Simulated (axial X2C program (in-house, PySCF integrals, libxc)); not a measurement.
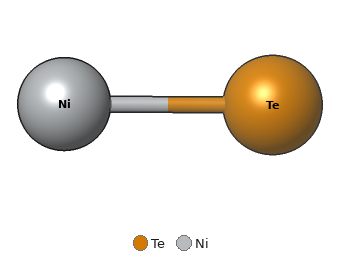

Figure 1. The molecule at the reference distance of 2.424 Å.

## Relativistic diatomic calculation, with input and output: TeNi⁺

System: TeNi⁺, single determinant with M_S = 3/2 and |Λ| = 0.
Method: HF, spin-free X2C-1e, Te dyall-cv3z, Ni dyall-cv3z (cores contracted) (axial X2C program (in-house, PySCF integrals, libxc)).

### Input file
```
{"zs": [52, 28], "q": 1, "bas": ["dyall-cv3z", "dyall-cv3z"], "levels": ["PBE0", "HF", "BP86"], "cc": true, "r0": 2.29, "thr": -1.0, "nmax": 90, "npts": 10, "nst": 2, "ntry": 6}
```

The line is the task of a batch: nuclear charges, charge, bases, the levels to run, a first guess of the distance and further settings. This report covers HF without spin-orbit coupling. The log is that of the reference distance 2.424 Å.

Launched within a batch (the task file carries these settings):
```bash
python <driver script> task.json out
```

### Output
```
spin-free X2C-1e  HF
basis functions 229  fitting functions 1228  grid points 5802
iter        total energy     max residual
   1      -8309.763697935     3.44e-01
   2      -8309.813998145     2.73e-02
   3      -8309.817481829     9.99e-02
   4      -8309.824489919     1.88e-02
   5      -8309.825021337     2.11e-03
   6      -8309.825189913     4.15e-03
   7      -8309.825210569     1.07e-03
   8      -8309.825215034     2.15e-04
   9      -8309.825215575     2.10e-04
  10      -8309.825215733     2.50e-05
  11      -8309.825215751     1.45e-05
  12      -8309.825215755     9.87e-06
  13      -8309.825215756     2.22e-06
converged
one-electron -12052.11816926  Coulomb 3661.76819335  exact exchange -237.33085829  xc functional 0.00000000  nuclear repulsion 317.85561844
correlated 15  virtual 299  natural virtual 90  E(MP2) -0.507609305  MP2 remainder -0.051222075
iter   CCSD correlation   residual
   1     -0.405987042   2.06e-01
   2     -0.426564793   1.14e-01
   3     -0.430728477   3.75e-02
   4     -0.431407322   2.36e-02
   5     -0.431967852   1.47e-02
   6     -0.432527950   8.83e-03
   7     -0.432582411   4.09e-03
   8     -0.432535523   1.92e-03
   9     -0.432620856   1.02e-03
  10     -0.432579106   5.22e-04
  11     -0.432593672   2.70e-04
  12     -0.432593262   1.26e-04
  13     -0.432591540   6.38e-05
  14     -0.432591512   2.94e-05
  15     -0.432591249   1.53e-05
  16     -0.432590878   9.45e-06
  17     -0.432590724   4.13e-06
  18     -0.432590684   2.23e-06
  19     -0.432590626   1.32e-06
  20     -0.432590633   6.88e-07
(T) -0.016488608552168223  T1 0.0436  D1 0.0947  max T2 0.063
```

### The points of the curve

```tsv
R (Å)	E (hartree)	dipole (D; origin at the first atom, positive when the second is positive)	highest filled (eV)	lowest empty (eV)
2.206	−8309.798882	7.61	−15.77	−5.75
2.279	−8309.810798	7.75	−15.67	−5.70
2.351	−8309.819311	7.91	−15.55	−5.65
2.424	−8309.825216	8.10	−15.41	−5.60
2.509	−8309.829598	8.35	−15.25	−5.54
2.594	−8309.831959	8.64	−15.08	−5.47
2.703	−8309.832868	9.05	−14.85	−5.37
```

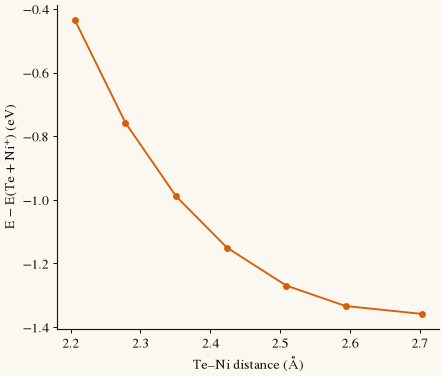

Figure 2. Energy at 7 bond lengths, for one set of occupations held fixed; the line joins the points. The lowest point is at 2.70 Å, the end of the range, so no minimum is bracketed. The lowest point lies 1.36 eV below Te + Ni⁺.

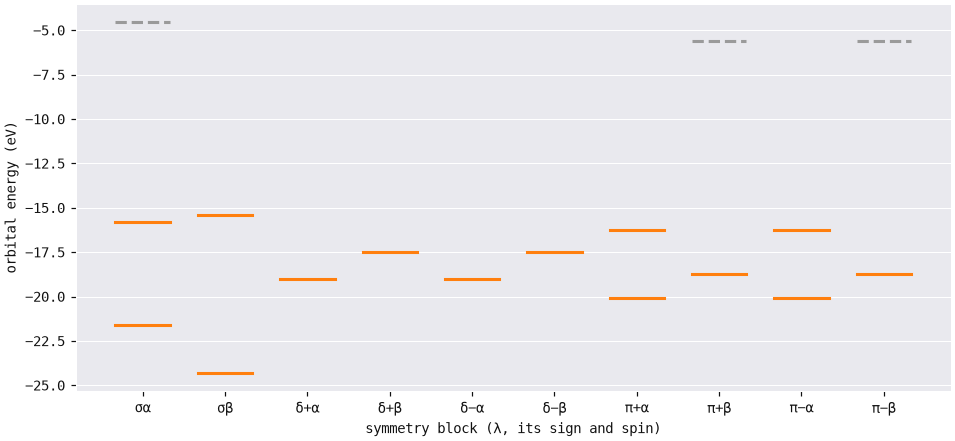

Figure 3. Orbital energies near the frontier at 2.42 Å, filled (solid) and empty (dashed); a label such as π−α means λ = −1 and α spin. The highest filled orbital (σβ; 78 % Te p, 10 % Ni s) lies at −15.41 eV, the lowest empty one (π+β; 83 % Te p, 14 % Ni p) at −5.60 eV.

### Results in brief

- outcome: converged
- largest ⟨S²⟩ along the curve: 3.77
- hardware: 1 thread of Arm Neoverse V2, 24 GiB of memory available, shared host
- wall time: 3.4 s
- peak memory: 0.99 GiB

### Remarks

Hartree–Fock lacks correlation, so it usually binds too weakly. To bear in mind: 7 of the 10 points asked for were kept.
